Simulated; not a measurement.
C$_{3}$H$_{9}$B and related structures: several calculations on one system

### Relaxation

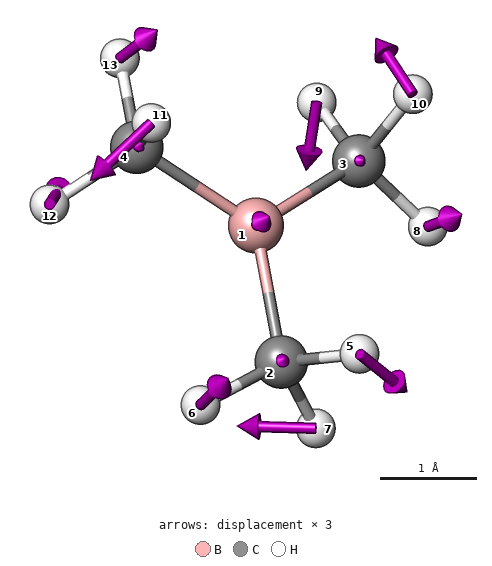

A relaxation of C3H9B. The starting structure is drawn; purple arrows show the displacements, 3 times their true length. The two geometries are superimposed by the best rigid fit.

The picture is a ball-and-stick view, seen at a tilt.



The calculation used RKS PBE0-D4/def2-TZVP. Set-up: force threshold 0.005 eV/Å; at most 200 steps.

Question: Which element moves most?

Answer: Hydrogen: up to 0.30 Å, against 0.10 Å for boron.

Question: What did the optimiser do to the structure, and how much energy did it gain?

Answer: Over 11 accepted moves (12 points after the start) the energy falls by 1.39 kJ/mol. Largest force component: 0.27 eV/Å at the start, 0.0032 eV/Å at the end. The line search rejected the trial step at point 10 of the run, counted from 0. The forces were under the threshold at step 5 (counted from 0), but the run went on from there. The largest moves after the best rigid fit, 0.30 Å, are those of H11 and H12. Largest moves by element: H 0.30 Å, B 0.10 Å, C 0.04 Å. Bond angles that change, for instance: B1–C2–H7 112.1° → 109.5°, B1–C2–H5 107.6° → 109.9°, B1–C3–H9 112.7° → 110.4°.

### Relaxation

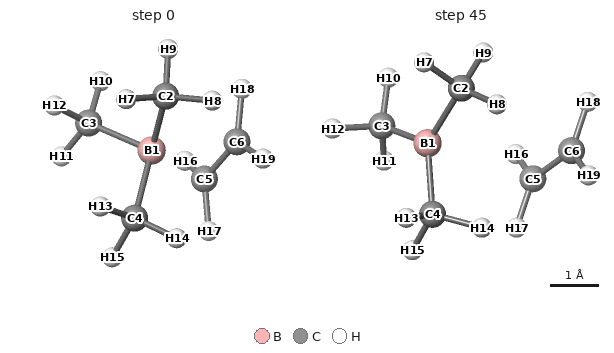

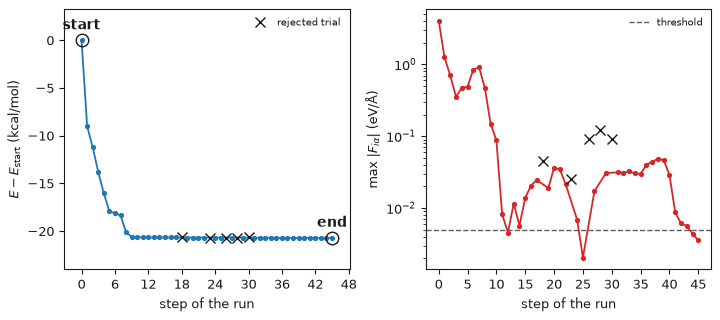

First and last geometry of a relaxation of C5H13B (started from a transition state, displaced along its imaginary mode), with the history of the run. A ball-and-stick model, seen at a tilt.

Computed with an electronic-structure code, RKS PBE0-D4/def2-TZVP. Set-up: force threshold 0.005 eV/Å; at most 200 steps.

Did the run converge, and what did it change?

It converged. After 40 accepted moves (45 points after the start) the energy has fallen by 20.7 kcal/mol. The largest force component goes from 4.1 to 0.0035 eV/Å. The line search rejected the trial steps at points 18, 23, 26, 28, 30 of the run, counted from 0. The forces were under the threshold at step 12 (counted from 0), but the run went on from there. The atom that moves furthest after the best rigid fit is H18 (0.94 Å). Largest moves by element: H 0.94 Å, B 0.84 Å, C 0.72 Å. Near-neighbour distances that change, for instance: B1–C6 1.896 → 3.371 Å, B1–C5 1.892 → 3.330 Å, B1–C3 1.669 → 1.570 Å, B1–C4 1.657 → 1.571 Å. Bond angles that change, for instance: C2–B1–C3 103.9° → 119.7°, C2–B1–C4 109.9° → 119.8°, C3–B1–C4 111.5° → 120.0°. The run took about 70 s of wall time on a shared GPU.

### Reaction

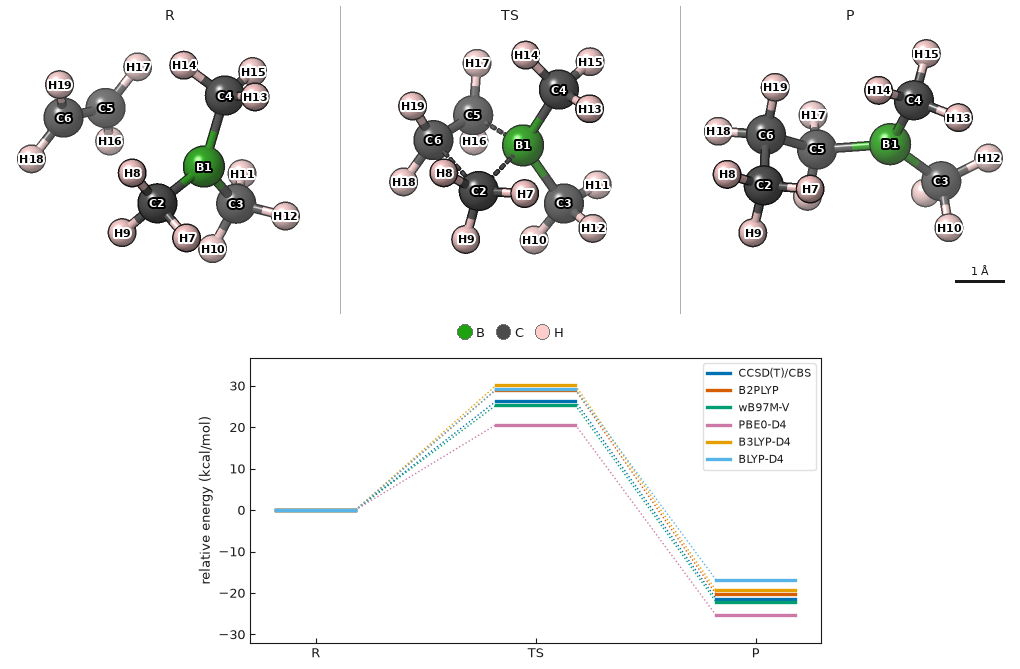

A reaction step of C$_{5}$H$_{13}$B, with its energy diagram. Style: ball-and-stick. Shown from a free direction. Dashed sticks mark bonds that form or break.

Stationary points at PBE0-D4/def2-TZVP, single-point energies with CCSD(T)/CBS, B2PLYP, wB97M-V, PBE0-D4, B3LYP-D4, BLYP-D4 (def2-TZVPP where no basis is named). The energies are electronic, without zero-point or thermal terms, and both ends are the relaxed geometries reached downhill from the saddle, with any fragments still in contact. CCSD(T)/CBS stands for a frozen-core estimate: MP2 correlation extrapolated from def2-TZVPP and def2-QZVPP, CCSD(T) minus MP2 from the smaller set.

Q: What happens, and what does it cost?

A: Counted by bonded pieces, R holds C₂H₄ + C₃H₉B and P holds C₅H₁₃B. From R over the saddle to P, bonds form: B1–C5 (3.33 → 1.66 → 1.57 Å), C2–C6 (3.52 → 2.00 → 1.52 Å). A bond breaks: B1–C2 (1.57 → 1.87 → 3.27 Å). The saddle has one imaginary mode, 502i cm⁻¹. With CCSD(T)/CBS the barrier is 26.3 kcal/mol from R and 47.7 kcal/mol from P, and P lies 21.4 kcal/mol below R.

```
      level  barrier from R (kcal/mol)  barrier from P (kcal/mol)  P less R (kcal/mol)
CCSD(T)/CBS                       26.3                       47.7                −21.4
     B2PLYP                       29.1                       49.4                −20.3
    wB97M-V                       25.3                       47.5                −22.2
    PBE0-D4                       20.6                       46.0                −25.4
   B3LYP-D4                       30.1                       49.5                −19.4
    BLYP-D4                       29.2                       46.0                −16.9
```

Against CCSD(T)/CBS, wB97M-V comes closest on the barrier from R (−1.0 kcal/mol) and PBE0-D4 misses most (−5.7 kcal/mol).

Limits of the set-up: the start holds two separate molecules, 2.8 Å apart at their closest, whose relative position is a soft coordinate.

### Reaction

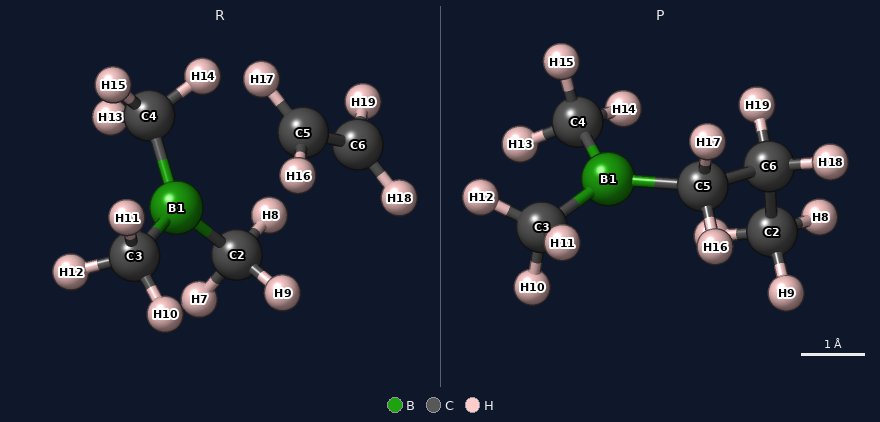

Reactant (R) and product (P) of one elementary step of C5H13B. Style: ball-and-stick. Shown at a tilt.

Stationary points at PBE0-D4/def2-TZVP, single-point energies with wB97X-V, BLYP-D4, PBE0-D4 (def2-TZVPP where no basis is named). The energies are electronic, without zero-point or thermal terms, and both ends are the relaxed geometries reached downhill from the saddle, with any fragments still in contact.

R:
```xyz
19

B    -0.1159    0.2933    0.9195
C     0.4347    1.7317    0.6102
C    -1.6650    0.0352    0.9141
C     0.8669   -0.8292    1.4121
C    -0.1667   -1.1847   -2.0638
C     0.7028   -0.2180   -2.3107
H     0.1444    2.3855    1.4453
H     1.5199    1.8002    0.5073
H    -0.0357    2.1700   -0.2748
H    -2.2548    0.7826    0.3787
H    -1.9261   -0.9603    0.5444
H    -1.9986    0.0525    1.9624
H     1.2258   -0.5443    2.4115
H     1.7675   -0.8863    0.7929
H     0.4292   -1.8265    1.4956
H    -1.1977   -1.1206   -2.3945
H     0.1158   -2.0785   -1.5181
H     0.4199    0.6773   -2.8535
H     1.7334   -0.2798   -1.9784
```

P:
```xyz
19

B    -0.5577   -0.6423    0.5037
C     1.0893    1.8395   -0.8364
C    -2.0285   -0.8602    1.0034
C     0.6285   -0.8987    1.4980
C    -0.3229   -0.2477   -1.0001
C     0.9859    0.4277   -1.3897
H     1.0266    1.8425    0.2559
H     2.0310    2.3179   -1.1160
H     0.2740    2.4651   -1.2117
H    -2.3475    0.1039    1.4288
H    -2.7447   -1.0942    0.2114
H    -2.1258   -1.5906    1.8111
H     0.3657   -0.6911    2.5392
H     1.5676   -0.3970    1.2571
H     0.8319   -1.9799    1.4581
H    -1.1768    0.3295   -1.3794
H    -0.4125   -1.2174   -1.5221
H     1.0843    0.4618   -2.4802
H     1.8315   -0.1689   -1.0311
```

Q: What is the transition state like, and how high is the barrier?

A: Counted by bonded pieces, R holds C₂H₄ + C₃H₉B and P holds C₅H₁₃B. From R over the saddle to P, bonds form: B1–C5 (3.33 → 1.66 → 1.57 Å), C2–C6 (3.52 → 2.00 → 1.52 Å). A bond breaks: B1–C2 (1.57 → 1.87 → 3.27 Å). The saddle has one imaginary mode, 502i cm⁻¹. With wB97X-V the barrier is 25.5 kcal/mol from R and 49.8 kcal/mol from P, and P lies 24.3 kcal/mol below R.

| level | barrier from R (kcal/mol) | barrier from P (kcal/mol) | P less R (kcal/mol) |
| --- | --- | --- | --- |
| wB97X-V | 25.5 | 49.8 | −24.3 |
| BLYP-D4 | 29.2 | 46.0 | −16.9 |
| PBE0-D4 | 20.6 | 46.0 | −25.4 |

Saddle geometry:

```xyz
19

B    -0.1495   -0.2671    0.1795
C     0.5032    1.4805    0.0907
C    -1.6522    0.0529    0.6305
C     0.8500   -0.9943    1.1953
C    -0.1363   -0.9999   -1.3099
C     0.5597    0.2335   -1.4734
H     0.4690    1.4755    1.1815
H     1.5034    1.8124   -0.1807
H    -0.2376    2.1900   -0.2695
H    -2.2286    0.5917   -0.1293
H    -2.1841   -0.8828    0.8297
H    -1.6863    0.6510    1.5487
H     0.9026   -0.4793    2.1619
H     1.8764   -1.0682    0.8173
H     0.5125   -2.0167    1.3939
H    -1.1179   -1.0862   -1.7596
H     0.4560   -1.9066   -1.3153
H     0.1198    1.0178   -2.0757
H     1.6398    0.1956   -1.5156
```

The saddle point in the same view, with dashed sticks for the bonds that form or break:

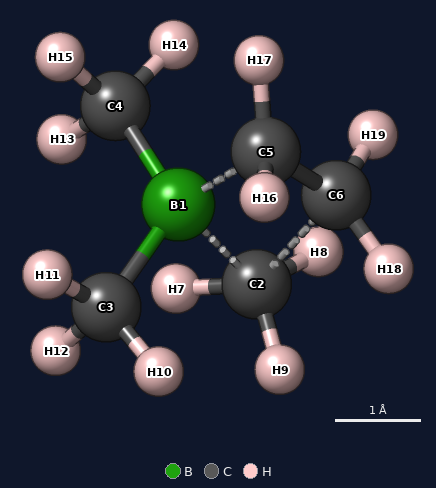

Limits of the set-up: the start holds two separate molecules, 2.8 Å apart at their closest, whose relative position is a soft coordinate.

Hardware for the timed run behind this: one NVIDIA H100 GPU, with 4 threads of AMD EPYC 7R13. The host and GPU were shared with other jobs. The program was a development build.
